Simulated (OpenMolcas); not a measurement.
# BN2H5 (SMILES NBN) at MP2/ANO-L-VDZP

Aim: the energy difference between two shapes of BN2H5 at MP2/ANO-L-VDZP, from 2 runs. 

The calculation is run with OpenMolcas 26.06.

6 further runs of the same task are left out: 1 that didn't finish, 5 set aside as unsound or not needed.

## 1. The system as given

BN2H5 has 8 atoms, charge 0, and is taken as a singlet. As SMILES, `NBN`. The coordinates come from a PBE0-D4/def2-TZVP relaxation.

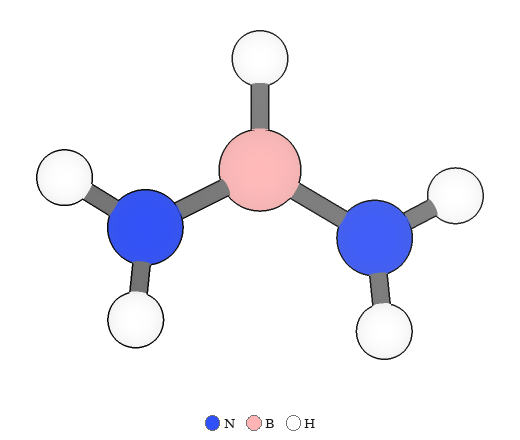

Viewed from a chosen angle; nitrogen blue, boron pink, hydrogen white.

## 2. Energy and gradient at MP2/ANO-L-VDZP

Input file coord.xyz:

```xyz
8

N     -0.971000     0.516500    -0.581100
B      0.194200     0.386600     0.200500
N      0.848200    -0.845200     0.401400
H     -1.426800    -0.244500    -1.053400
H     -1.423900     1.400900    -0.713700
H      0.649700     1.368600     0.718000
H      1.676700    -0.919800     0.960900
H      0.545000    -1.720300     0.011600
```

Input file run.input:

```
&GATEWAY
 Coord
 coord.xyz
 Basis
 ANO-L-VDZP
 Group
 NoSym

&SEWARD

&SCF
 PrOrbitals
 1

&MBPT2
 Frozen
 3
 Grdt

&ALASKA
```

Command:

```console
export MOLCAS_MEM=1860
pymolcas run.input > run.log
```

The program printed:

```text
--- Start Module: gateway ---
[...]
--- Stop Module: gateway /rc=_RC_ALL_IS_WELL_ ---
[...]
      Basis functions           67
[...]
       Convergence after  10 Iterations
[...]
::    Total SCF energy                               -136.6188822880
[...]
      Total spin, S                                     0.0000000000
[...]
      Total electronic charge=   24.000000
      Total            charge=   -0.000000
[...]
--- Start Module: mbpt2 ---
[...]
WARNING!
Default frozen orbitals as non valence orbitals is overwritten by user input.
Default values:   3
[...]
       Reference weight ( Cref**2 )         =        0.87479
::    Total MBPT2 energy                             -137.0470737993
[...]
      Dipole Moment (debye):
      Origin of the operator (angstrom)=    0.0100   -0.0105   -0.0088
                   X= -5.1059E-01               Y= -1.1007E+00               Z= -5.7962E-01           Total=  1.3447E+00
      Quadrupole Moment (debye*angstrom):
[...]
      Total MBPT2 calculations                           1.69      2.05
--- Stop Module: mbpt2 /rc=_RC_ALL_IS_WELL_ ---
[...]
--- Start Module: alaska ---
[...]
 *              Molecular gradients               *
 **************************************************
  Irreducible representation: a
 ------------------------------------------------------------------------------------------
                              X                       Y                       Z
 ------------------------------------------------------------------------------------------
  N1                7.02986742939427E-03    2.63903532199850E-04    4.93179479939432E-03
  B2               -6.74890021233354E-03   -1.45941897366284E-02   -7.68084306356487E-03
  N3               -3.33619938199803E-03    7.83628264018876E-03   -7.04921625109600E-04
  H4                4.32435644345186E-03    7.45003804459188E-03    4.52827564440983E-03
  H5                4.72735784905209E-03   -9.18364503543279E-03    1.39514131871121E-03
  H6               -5.16102435567323E-04   -1.10427851860839E-03   -5.82981184700015E-04
  H7               -8.55229902055932E-03    8.04606997738100E-04   -5.76718342609439E-03
  H8                3.07191932864193E-03    8.52728207598297E-03    3.88071753692687E-03
[...]
--- Stop Module: alaska /rc=_RC_ALL_IS_WELL_ ---
[...]
```

Run time: 35 s. Hardware: 1 thread of Arm Neoverse V1, shared host; peak memory 0.41 GiB.

## 3. The distorted shape at the same level

Input file coord.xyz:

```xyz
8

N     -0.983418     0.369051    -0.572380
B      0.113682     0.444094     0.135889
N      0.876868    -0.767870     0.374994
H     -1.428281    -0.299812    -1.092551
H     -1.382278     1.527641    -0.747237
H      0.778334     1.465407     0.724742
H      1.508336    -0.863334     1.039470
H      0.550859    -1.683799    -0.116283
```

Input file run.input:

```
&GATEWAY
Coord = coord.xyz
Basis = ANO-L-VDZP
Group = NoSym
&SEWARD
&SCF
PrOrbitals = 1
&MBPT2
Frozen = 3
Grdt
&ALASKA
```

Command:

```console
export MOLCAS_MEM=1860
pymolcas run.input > run.log
```

The program printed:

```text
--- Start Module: gateway ---
[...]
--- Stop Module: gateway /rc=_RC_ALL_IS_WELL_ ---
[...]
      Basis functions           67
[...]
       Convergence after  11 Iterations
[...]
::    Total SCF energy                               -136.5355290150
[...]
      Total spin, S                                     0.0000000000
[...]
      Total electronic charge=   24.000000
      Total            charge=   -0.000000
[...]
--- Start Module: mbpt2 ---
[...]
WARNING!
Default frozen orbitals as non valence orbitals is overwritten by user input.
Default values:   3
[...]
       Reference weight ( Cref**2 )         =        0.86921
::    Total MBPT2 energy                             -136.9709592720
[...]
      Dipole Moment (debye):
      Origin of the operator (angstrom)=   -0.0048   -0.0124   -0.0332
                   X= -1.3834E+00               Y= -6.7879E-01               Z= -1.0720E+00           Total=  1.8772E+00
      Quadrupole Moment (debye*angstrom):
[...]
      Total MBPT2 calculations                           1.73      2.10
--- Stop Module: mbpt2 /rc=_RC_ALL_IS_WELL_ ---
[...]
--- Start Module: alaska ---
[...]
 *              Molecular gradients               *
 **************************************************
  Irreducible representation: a
 ------------------------------------------------------------------------------------------
                              X                       Y                       Z
 ------------------------------------------------------------------------------------------
  N1                1.02654387371795E-01   -1.70843952194338E-01    4.03095000611051E-02
  B2               -1.45902423717946E-01   -1.13132340411770E-03   -9.25334552690922E-02
  N3                9.96638698929324E-02    2.95073525767005E-02    1.10760497076801E-01
  H4                2.76055754709936E-02    4.36908284493644E-02    3.22605605666704E-02
  H5               -2.12442411053895E-02    9.90779487629743E-02   -5.41949036998174E-03
  H6                3.76761499748275E-02    2.62434811685641E-02    2.43925547292425E-02
  H7               -8.12098785473530E-02    1.39439189465173E-02   -8.06936079442369E-02
  H8               -1.92434393398383E-02   -4.04882543056679E-02   -2.90765588504913E-02
[...]
--- Stop Module: alaska /rc=_RC_ALL_IS_WELL_ ---
[...]
```

Run time: 35 s. Hardware: 1 thread of Arm Neoverse V1, shared host; peak memory 0.41 GiB.

## 4. Results

Level: MP2/ANO-L-VDZP, 3 core orbitals frozen.

| quantity | value |
| --- | --- |
| first shape: total energy | -137.04707 Eh |
| first shape: dipole moment (mean-field density) | 1.23 D |
| first shape: HOMO energy (Hartree–Fock orbitals) | -10.39 eV |
| first shape: LUMO energy (Hartree–Fock orbitals) | 1.80 eV |
| first shape: HOMO–LUMO gap (Hartree–Fock orbitals) | 12.19 eV |
| first shape: correlation energy (3 core orbitals frozen) | -428.2 mEh |
| first shape: largest force on an atom | 0.916 eV/Å |
| distorted shape: total energy | -136.97096 Eh |
| distorted shape: dipole moment (mean-field density) | 1.84 D |
| distorted shape: HOMO energy (Hartree–Fock orbitals) | -10.30 eV |
| distorted shape: LUMO energy (Hartree–Fock orbitals) | 1.77 eV |
| distorted shape: HOMO–LUMO gap (Hartree–Fock orbitals) | 12.07 eV |
| distorted shape: correlation energy (3 core orbitals frozen) | -435.4 mEh |
| distorted shape: largest force on an atom | 10.457 eV/Å |
| energy change with the atoms displaced | 2.071 eV |

With the atoms displaced the energy rises by 2.07 eV (48 kcal/mol). The first shape isn't relaxed at this level, so the change isn't measured from a minimum. The largest force (first shape) is 0.92 eV/Å: the shape isn't a stationary point for this species at this level. Mulliken charges (first shape) of the mean-field density run from -0.32 on B2 to +0.05 on H6; they depend strongly on the basis. Mulliken charges (distorted shape) of the mean-field density run from -0.33 on B2 to +0.19 on H5.
